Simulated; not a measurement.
# linear Ce chain: one chain at several levels of theory, part 2 of 5

Wanted: the relaxed geometry and the open channels of the linear Ce chain, by several methods.

DFT PBE, plane waves, PAW; relaxation of a chain's period (the session's first sound run).

So far. Step 2 (Relaxation of atoms and period, level PBE, cutoff 420 …): The cell's length comes to 2.727 Å with an absolute moment of 1.74 μB a cell. That is -28 % against the start, more than a small adjustment.

In doubt: a part-filled 4f shell, where there is one, can sit in one of many states, so energies may not be the lowest and differences between runs may mislead; derivatives with an open 4f shell can jump between states (step 4), which bears on forces and vibrations.

## Step 3: Bands of the perfect wire, level PBE, cutoff 420 eV

This step: DFT PBE, plane waves, PAW; channels and complex bands of a perfect chain.

At the relaxed period the Bloch states of the perfect chain are found at each energy: those that move forward count the open channels, and those that decay describe how a disturbance dies away inside the wire itself. An energy step of 0.035 eV is under the 0.039 eV that the program asks for its thermal average at 300 K.

Input file input.yaml:

```yaml
crystal:
  lattice:
    - [7.5, 0.0, 0.0]
    - [0.0, 7.5, 0.0]
    - [0.0, 0.0, 2.7269689364]
  atoms:
    - { symbol: Ce, position: [0.5, 0.5, 0.0], spin: 1.31 }
magnetization:
  spin_polarized: true
kpoints:
  mp_grid: { grid: [1, 1, 30] }
  band_path: { path: ["Γ", Z], npoints: 60 }
scf:
  occupations: { method: fermi_dirac, width: 0.05 }
hamiltonian:
  xc: pbe
output:
  transmission:
    e_range: [-2, 2]
    de: 0.035
    kmesh: [1, 1]
    reduced_basis: true
    leads: [[0, 0]]
  dos: { projected: true, e_range: [-6, 4] }
  write_potential: true
  write_density: true
  volumetric_format: npy
  elf: true
```

The run is started by

```
> dft run input.yaml --threads 4 --pin off --max-ram 8192MiB --backend cpu --events-out ev --progress --plain --runs-dir out
```

Numbers of over 12 decimals in the logs are rounded to 6 here.

Log:

```text
Ce: projections on atomic orbitals take those of the free atom [Kr 4d10] 4f1 5s2 5p6 5d1 6s2, of charge +0.00 (hamiltonian.pseudopotentials.projection_atoms); the dataset's partial waves leave at most 1.4e-5 of an orbital's norm unspanned inside its sphere
[...]
Crystal: 1 atoms, lattice volume = 153.392 Å³
Basis set: ecut = 420 eV, 3041 PW (Γ)
Bands: 16, of which v1, the nominal top of the filled ones, is band 6 counted from 1 (5 counted from 0)
Symmetry: 16 space group operations
[...]
k-points: 16 of 30
[...]
Starting moments: Σ|m| = 1.31 μB on 1 of 1 site
[...]
SCF iter   1: F=—  HF=-6574.526434 eV  |F-HF|=—  |Δ(HF+E_count)|=         —  Δρ=2.59e-2 (↑2.57e-2 ↓2.59e-2)  dr2=7.08e0  dr2_m=3.43e-1  M=1.017 μB ∫|m|=1.017 μB  β_m=0.30  ethr=3.10e-3  ⟨swp⟩=5.4  Hψ=2655  notcnv=0  defer=1
[...]
SCF iter  23: F=-6573.336020 eV  HF=-6573.336020 eV  |F-HF|=6.62e-9  |Δ(HF+E_count)|=   1.64e-8  Δρ=2.45e-6 (↑2.45e-6 ↓4.49e-7)  dr2=6.57e-9  dr2_m=2.26e-9  M=1.685 μB ∫|m|=1.686 μB  ethr=7.03e-11  ⟨swp⟩=3.1  Hψ=1870  notcnv=0
SCF 1 converged in 23 iterations: F = -6573.336020 eV  dr2 = 6.57e-9
[...]
Following the negative reading down, search 1: the free energy F (with its fill's electron-count term) along its direction. At the converged state itself: F - F(close) = -4.872e-9 eV
  point 1 (+, 4.0e-4 eV away): F - F(close) = -7.709e-6 eV
  point 2 (+, 1.6e-3 eV away): F - F(close) = -2.676e-5 eV
  point 3 (+, 6.4e-3 eV away): F - F(close) = -6.222e-5 eV
  point 4 (+, 2.6e-2 eV away): F - F(close) = +2.158e-4 eV
  point 5 (-, 4.0e-4 eV away): F - F(close) = -1.002e-5 eV
  point 6 (-, 1.6e-3 eV away): F - F(close) = -4.191e-5 eV
  point 7 (-, 6.4e-3 eV away): F - F(close) = -1.761e-4 eV
  point 8 (-, 2.6e-2 eV away): F - F(close) = -6.143e-4 eV
  point 9 (-, 1.0e-1 eV away): F - F(close) = +1.788e-4 eV
[...]
SCF iter  10: F=-6573.336849 eV  HF=-6573.336849 eV  |F-HF|=7.72e-9  |Δ(HF+E_count)|=   3.65e-8  Δρ=3.19e-6 (↑3.19e-6 ↓6.81e-7)  dr2=7.44e-9  dr2_m=3.71e-9  M=1.672 μB ∫|m|=1.672 μB  ethr=7.12e-11  ⟨swp⟩=1.4  Hψ=1460  notcnv=0
SCF 2 converged in 10 iterations: F = -6573.336849 eV  dr2 = 7.44e-9
The result is that of the SCF that stage 1 started: 0.00083 eV lower in free energy than the state whose close was followed first; 23 iterations were spent on what was left
transmission: 8 of 48 steps passed
transmission: 12 of 48 steps passed
[...]
transmission: 48 of 48 steps passed
Symmetry: 8 space group operations
[...]
SCF iter   6: F=-6573.337148 eV  HF=-6573.337148 eV  |F-HF|=1.29e-8  |Δ(HF+E_count)|=  1.29e-10  Δρ=3.05e-6 (↑3.05e-6 ↓6.47e-7)  dr2=1.43e-8  dr2_m=2.48e-9  M=1.682 μB ∫|m|=1.683 μB  ethr=1.18e-10  ⟨swp⟩=1.8  Hψ=1719  notcnv=0
SCF 3 converged in 6 iterations: F = -6573.337148 eV  dr2 = 1.43e-8
an SCF along what the orbitals of the run's state read of its open shells (or to have them read: on a GPU, or by another smearing), with 8 of the crystal's symmetry operations given up, reached no lower state that the run goes on to. This is no proof of a minimum
[...]
SCF iter   6: F=-6573.337125 eV  HF=-6573.337125 eV  |F-HF|=1.17e-9  |Δ(HF+E_count)|=  1.31e-10  Δρ=7.42e-7 (↑7.42e-7 ↓2.87e-7)  dr2=1.47e-9  dr2_m=2.86e-10  M=1.683 μB ∫|m|=1.684 μB  ethr=1.24e-11  ⟨swp⟩=1.2  Hψ=1679  notcnv=0
SCF 4 converged in 6 iterations: F = -6573.337125 eV  dr2 = 1.47e-9
[...]
WARN: The input density's exchange-correlation potential varies sharply where the density is thin. Do not read a vacuum level from v_tot or v_xc, or from such a field of the output density. On a cell that repeats whose density bears no net charge and no dipole along the vacuum's axis use v_es (v_loc + v_h of the components); under efield.dipole_correction with no amplitude use v_es + v_field, which holds any external [...]
NSCF: frozen V_eff on 61 k-points
SCF converged after 10 iterations
Magnetization: 1.6715 μB (6.8358 up, 5.1642 down)
Absolute magnetization: 1.6723 μB (∫|ρ↑−ρ↓|, with the PAW one-centre terms)
[...]
Per-site moments (μB) at R_I (Å): [(1.278010, 1.124874686265)]
Free energy (F): -6573.336849 eV
[...]
Internal energy: -6573.293804 eV  (E = F + TS)
E sigma→0 (E₀):  -6573.315326 eV
Entropy (-TS):   -0.043045 eV (-43.045 meV/atom)
Fermi energy:    0.389810 eV
[...]
--- Band table (eV; the first three rows and the last of 32) ---
  k-point 0 ↑: bands = [... 2 lower, -17.9832, -14.1862, -0.6566, -0.5371, 0.2820, 0.2820, 0.4853, 0.5055, ... 6 higher]
  k-point 1 ↑: bands = [... 2 lower, -17.9740, -14.2790, -0.6353, -0.4303, 0.2811, 0.2811, 0.4965, 0.5066, ... 6 higher]
  k-point 2 ↑: bands = [... 2 lower, -17.9464, -14.5450, -0.5784, -0.1270, 0.2775, 0.2775, 0.5097, 0.5097, ... 6 higher]
  k-point 15 ↓: bands = [... 2 lower, -16.5144, -16.5144, -0.4976, -0.4976, 1.2335, 1.2666, 1.2774, 1.2774, ... 6 higher]
--- Transmission ---
  basis      : 497 plane waves across, 4 finite elements along
  points     : 1, standing for a mesh of 1 x 1
  filling    : by the input's occupations and mesh, since the crystals that have channels conduct as metals do. If one of these is a semiconductor, that mesh has misplaced its level
  energies   : 115 from -2.000000 to 1.990000 eV about the Fermi level, 0.035000 eV apart; the leads are filled to 0.000000 eV, and channels, transmission and decay are at -0.005000 eV
  crystal 0  : Ce1, at the sites [0, 0], period 2.7270 Å: whole cells are its period
    offset         : up to 0.0000 Å between an atom of the period and one for which it stands
    filled         : 31.0 meV under the level at which it is neutral
    channels       : 2.000000e0 up, 3.000000e0 down
    conductance    : 3.4962e14 S/m² at 300 K; may be off by some 0.0 % by where its bands' edges are placed, 1.6 % from the distance to neutral
```

Wall time 68 s (4 threads of Arm Neoverse V2, shared host); peak memory 0.68 GiB.

The column dr2 measures how far the density is from self-consistency, as an energy; F and HF (Harris–Foulkes) agree once it is small.

This step gave:

```
energy at zero smearing                                   : -6573.3153 eV
total moment                                              : 1.672 μB
absolute moment                                           : 1.672 μB
channels at the energy nearest the Fermi level, spin up   : 2
channels at the energy nearest the Fermi level, spin down : 3
conductance of the lead as this run defines it            : 2.538 G₀
band gap                                                  : 0 eV
```

The open channels of the lead by energy, zero at the Fermi level:

| energy (eV) | spin up | spin down |
| --- | --- | --- |
| -1.5100 | 0 | 0 |
| -1.2650 | 2 | 0 |
| -0.9850 | 3 | 0 |
| -0.7400 | 4 | 3 |
| -0.4950 | 4 | 3 |
| -0.2500 | 4 | 3 |
| -0.0050 | 2 | 3 |
| 0.2400 | 3 | 3 |
| 0.4850 | 1 | 5 |
| 0.7650 | 1 | 8 |
| 1.0100 | 2 | 3 |
| 1.2550 | 5 | 1 |
| 1.5000 | 5 | 2 |
| 1.7450 | 5 | 3 |

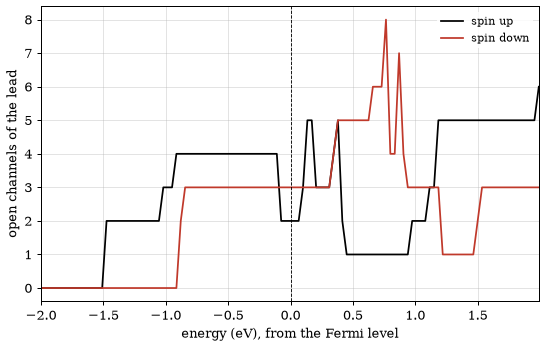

Open channels of the lead against energy.

Spin up; the slowest values at each energy, most degenerate partners merged, listed up to 1.5 1/Å. Im kz of the slowest decaying states against energy, zero at the Fermi level:

| energy (eV) | decay 1 (Å⁻¹) | decay 2 (Å⁻¹) | decay 3 (Å⁻¹) | decay 4 (Å⁻¹) |
| --- | --- | --- | --- | --- |
| -2.000 | 0.221 | 0.289 | 0.539 | 0.846 |
| -1.510 | 0.0689 | 0.167 | 0.382 | 0.754 |
| -0.985 | 0.0573 | 0.635 | 0.756 | 0.874 |
| -0.495 | 0.490 | 0.643 | 0.734 | 1.04 |
| -0.005 | 0.221 | 0.375 | 0.491 | 0.614 |
| 0.485 | 0.278 | 0.363 | 0.411 | 0.529 |
| 1.010 | 0.368 | 0.430 | 0.548 | 0.756 |
| 1.500 | 0.394 | 0.596 | 0.699 | 0.893 |

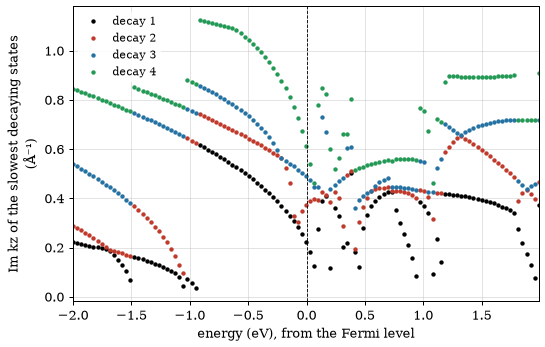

Im kz of the slowest decaying states against energy.

Spin down; the slowest values at each energy, most degenerate partners merged, listed up to 1.5 1/Å. Im kz of the slowest decaying states against energy, zero at the Fermi level:

| energy (eV) | decay 1 (Å⁻¹) | decay 2 (Å⁻¹) | decay 3 (Å⁻¹) | decay 4 (Å⁻¹) |
| --- | --- | --- | --- | --- |
| -2.0000 | 0.317 | 0.399 | 0.587 | 0.883 |
| -1.7550 | 0.303 | 0.356 | 0.525 | 0.841 |
| -1.5100 | 0.286 | 0.305 | 0.454 | 0.796 |
| -1.2650 | 0.241 | 0.264 | 0.370 | 0.748 |
| -0.9850 | 0.125 | 0.189 | 0.277 | 0.689 |
| -0.7400 | 0.242 | 0.631 | 0.737 | 0.923 |
| -0.4950 | 0.213 | 0.565 | 0.680 | 0.884 |
| -0.2500 | 0.181 | 0.488 | 0.615 | 0.842 |
| -0.0050 | 0.139 | 0.390 | 0.540 | 0.796 |
| 0.2400 | 0.0697 | 0.243 | 0.443 | 0.743 |
| 0.4850 | 0.293 | 0.673 | 0.869 | 0.947 |
| 0.7650 | 0.592 | 0.649 | 0.670 | 0.762 |
| 1.0100 | 0.390 | 0.398 | 0.442 | 0.536 |
| 1.2550 | 0.304 | 0.404 | 0.416 | 0.494 |
| 1.5000 | 0.281 | 0.361 | 0.413 | 0.735 |
| 1.7450 | 0.368 | 0.481 | 0.605 | 0.675 |

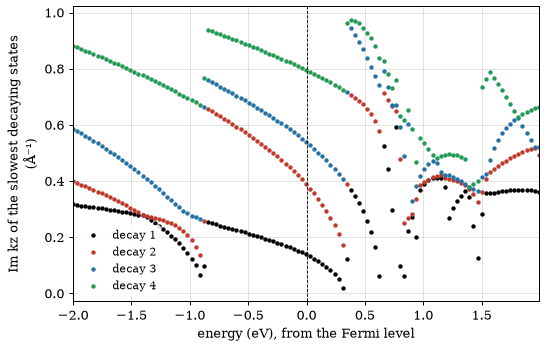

Im kz of the slowest decaying states, plotted against energy.

The electronic bands at the labelled points (eV, zero at the Fermi level):

| point | up 7 | up 8 | up 9 | up 10 | down 5 | down 6 | down 7 | down 8 |
| --- | --- | --- | --- | --- | --- | --- | --- | --- |
| Γ | -0.11 | -0.11 | 0.10 | 0.12 | -0.85 | 0.32 | 0.38 | 0.63 |
| Z | 0.20 | 0.20 | 0.32 | 0.40 | -0.89 | -0.89 | 0.84 | 0.88 |

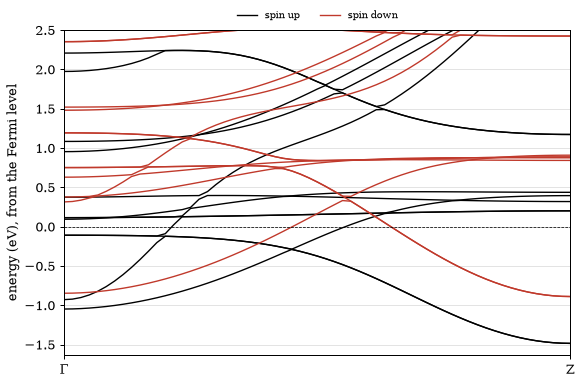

Electronic bands along the path; the two colours are the two spins.

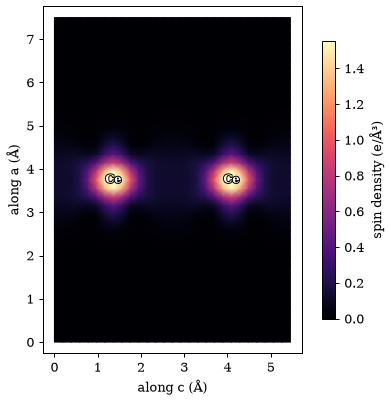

Spin density in the ca plane at fractional y = 0.500, with atoms of Ce within 0.2 Å of it. The map starts off the cell's origin, so that atoms lie inside it.

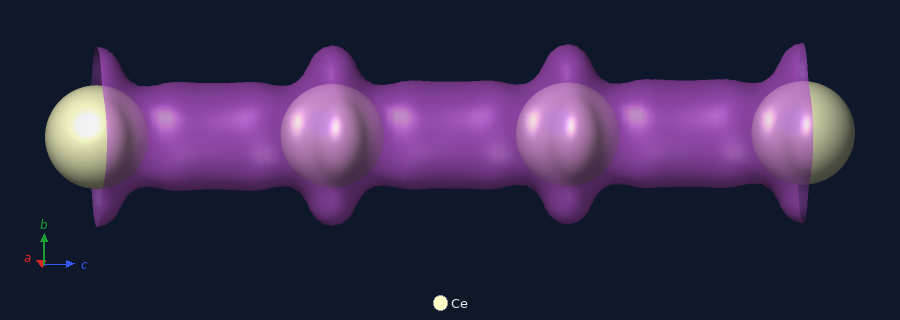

Surface of spin density = 0.098 e/Å³, which holds about 70 % of the integral of its size. 1×1×3 cells are drawn.

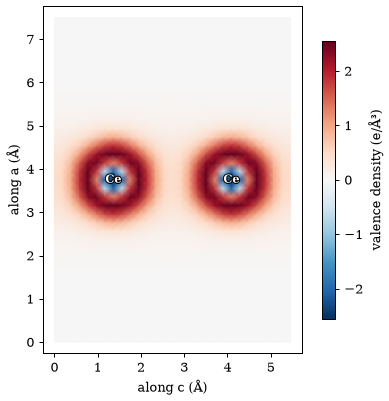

Valence density in the ca plane at fractional y = 0.500, with atoms of Ce within 0.2 Å of it. It is the smooth field of the valence electrons, not physical close to the nuclei. The map starts off the cell's origin, so that atoms lie inside it.

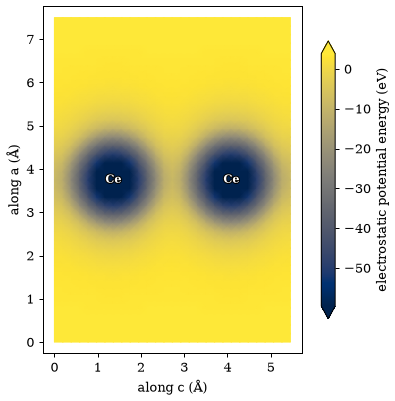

Electrostatic potential energy in the ca plane at fractional y = 0.500, with atoms of Ce within 0.2 Å of it. With pseudopotentials it is smooth inside the atoms' cores, unlike the true potential. The map starts off the cell's origin, so that atoms lie inside it.

By hand: the program gives 3.4962 × 10^14 S/m² over the cell's cross-section of 56.25 Å² = 5.625 × 10^-19 m², so one cell conducts 1.967 × 10^-4 S. Divided by G0 = 2e²/h = 7.748 × 10^-5 S this is 2.54 G0, a resistance of 5.08 kΩ.

At the computed energy nearest the Fermi level there are 2 spin-up and 3 spin-down channels, and the thermal average gives 2.54 G₀.

## Step 4: Relaxation of atoms and period

This step: DFT PBEsol, plane waves, PAW; relaxation of a chain's period.

The relaxation is repeated under another functional. PBEsol weakens PBE's gradient terms and usually lands between LDA and PBE.

input.yaml, the sections that differ from step 3:

```yaml
crystal:
  lattice:
    - [7.5, 0.0, 0.0]
    - [0.0, 7.5, 0.0]
    - [0.0, 0.0, 3.7944]
  atoms:
    - { symbol: Ce, position: [0.5, 0.5, 0.0], spin: 1.0 }
kpoints:
  mp_grid: { grid: [1, 1, 22] }
hamiltonian:
  xc: pbesol
relax:
  cell: { fix: [a, b, alpha, beta, gamma] }
  max_steps: 60
# magnetization, scf: as in step 3
# output: removed
```

Log:

```text
[...]
Crystal: 1 atoms, lattice volume = 213.435 Å³
Basis set: ecut = 420 eV, 4157 PW (Γ), exchange–correlation on 108×108×54 points (8 copies of the dense FFT grid, shifted against one another)
Bands: 16, of which v1, the nominal top of the filled ones, is band 6 counted from 1 (5 counted from 0)
Symmetry: 16 space group operations
[...]
-0.762032       0.000000       0.000000
        0.000000      -0.762032       0.000000
        0.000000       0.000000      -0.007459
  P = ⅓ Tr σ = -0.5105 GPa (-5.105 kbar)
--- Relaxed structure (10 steps of the walk, 10 accepted, 1 SCFs on fresh bases) ---
[...]
cell:  # Å, volume = 148.2462 Å³
    - [7.5, 0.0, 0.0]
    - [0.0, 7.5, 0.0]
    - [0.0, 0.0, 2.635488]
  atoms:
    - { symbol: Ce, position: [0.5, 0.5, 0.0] }
[key lines of the parts left out:]
SCF converged after 11 iterations
Magnetization: 1.4601 μB (6.7300 up, 5.2700 down)
Free energy (F): -6482.202566 eV
Fermi energy:    0.372790 eV
```

Wall time 23 s (4 threads); peak memory 0.49 GiB; 83 s of CPU time.

Step by step:

| step | energy less that of the first step (eV) | largest force component (eV/Å) | pressure (GPa) | volume (Å³) |
| --- | --- | --- | --- | --- |
| 1 | 0.0000 | 0.0000 | -1.26 | 213.44 |
| 2 | -0.1320 | 0.0000 | -1.29 | 205.22 |
| 3 | -0.2926 | 0.0000 | -1.23 | 194.82 |
| 4 | -0.4329 | 0.0000 | -1.15 | 184.41 |
| 5 | -0.5522 | 0.0000 | -1.26 | 174.01 |
| 6 | -0.7146 | 0.0000 | -1.24 | 163.60 |
| 7 | -0.8334 | 0.0000 | -0.81 | 153.20 |
| 8 | -0.8438 | 0.0000 | -0.20 | 146.30 |
| 9 | -0.8462 | 0.0000 | -0.69 | 149.87 |
| 10 | -0.8497 | 0.0000 | -0.51 | 148.25 |
| 11* | -0.8489 | 0.0000 | -0.51 | 148.25 |

Relaxation steps marked * repeat the geometry before them on a plane-wave basis chosen anew for their cell, so energy and pressure can jump there.

| cell as run | before | after | change |
| --- | --- | --- | --- |
| c (Å) | 3.794 | 2.635 | -30.5 % |

The relaxed structure:

```xyz
1
Lattice="7.5000 0.0000 0.0000 0.0000 7.5000 0.0000 0.0000 0.0000 2.6355" Properties=species:S:1:pos:R:3
Ce    3.7500    3.7500    0.0000
```

The cell's length comes to 2.635 Å, -3.4 % against the first run, with an absolute moment of 1.46 μB a cell. That is -31 % against the start, more than a small adjustment.

The cell shrank by 30.5 % in its periodic edges.

## Step 5: Bands of the perfect wire, level PBEsol, cutoff 420 eV

This step: DFT PBEsol, plane waves, PAW; channels and complex bands of a perfect chain.

The channels are counted again under PBEsol, at the period that it gave.

input.yaml, the sections that differ from step 4:

```yaml
crystal:
  lattice:
    - [7.5, 0.0, 0.0]
    - [0.0, 7.5, 0.0]
    - [0.0, 0.0, 2.6354880413]
  atoms:
    - { symbol: Ce, position: [0.5, 0.5, 0.0], spin: 1.13 }
kpoints:
  mp_grid: { grid: [1, 1, 31] }
  band_path: { path: ["Γ", Z], npoints: 60 }
output:
  transmission:
    e_range: [-2, 2]
    de: 0.035
    kmesh: [1, 1]
    reduced_basis: true
    leads: [[0, 0]]
  dos: { projected: true, e_range: [-6, 4] }
# magnetization, scf, hamiltonian: as in step 4
# relax: removed
```

Log:

```text
[...]
Crystal: 1 atoms, lattice volume = 148.246 Å³
Basis set: ecut = 420 eV, 2913 PW (Γ)
Bands: 16, of which v1, the nominal top of the filled ones, is band 6 counted from 1 (5 counted from 0)
Symmetry: 16 space group operations
[...]
k-points: 16 of 31
[...]
Starting moments: Σ|m| = 1.13 μB on 1 of 1 site
[...]
--- Transmission ---
  basis      : 497 plane waves across, 4 finite elements along
  points     : 1, standing for a mesh of 1 x 1
[...]
crystal 0  : Ce1, at the sites [0, 0], period 2.6355 Å: whole cells are its period
[...]
filled         : 11.1 meV under the level at which it is neutral
    channels       : 2.000000e0 up, 3.000000e0 down
[...]
[key lines of the parts left out:]
SCF converged after 15 iterations
Magnetization: 1.5420 μB (6.7710 up, 5.2290 down)
Free energy (F): -6482.202883 eV
Fermi energy:    0.369860 eV
```

Elapsed: 51 s, on 4 threads; peak memory 0.67 GiB; 3.1 min of CPU time.

Table of open channels of the lead by energy, zero at the Fermi level:

| energy (eV) | spin up | spin down |
| --- | --- | --- |
| -1.7550 | 0 | 0 |
| -1.5100 | 2 | 0 |
| -1.2650 | 2 | 0 |
| -0.9850 | 3 | 2 |
| -0.7400 | 3 | 3 |
| -0.4950 | 4 | 3 |
| -0.2500 | 4 | 3 |
| -0.0050 | 2 | 3 |
| 0.2400 | 2 | 3 |
| 0.4850 | 1 | 5 |
| 0.7650 | 1 | 8 |
| 1.0100 | 1 | 3 |
| 1.2550 | 3 | 1 |
| 1.5000 | 5 | 1 |
| 1.7450 | 5 | 3 |

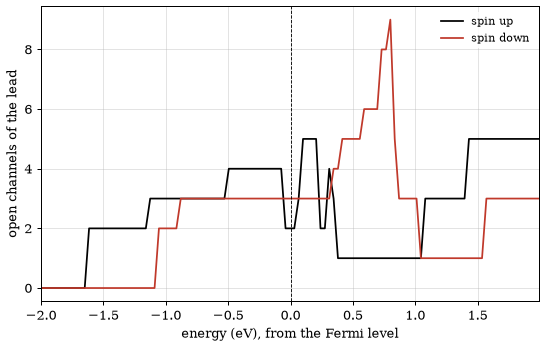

Open channels of the lead against energy.

At the computed energy nearest the Fermi level there are 2 spin-up and 3 spin-down channels, and the thermal average gives 2.80 G₀.

(Part 2 of 5 ends here.)

[Logs are printed without paths, hosts, clocks, repeated set-up lines and the standing remarks that a program may print on its own settings, such as how far it seeks lower states.]

[Hosts, paths, dates, database ids (printed as entryN), source tags and the programs' standing remarks are cut or masked in the printed files.]
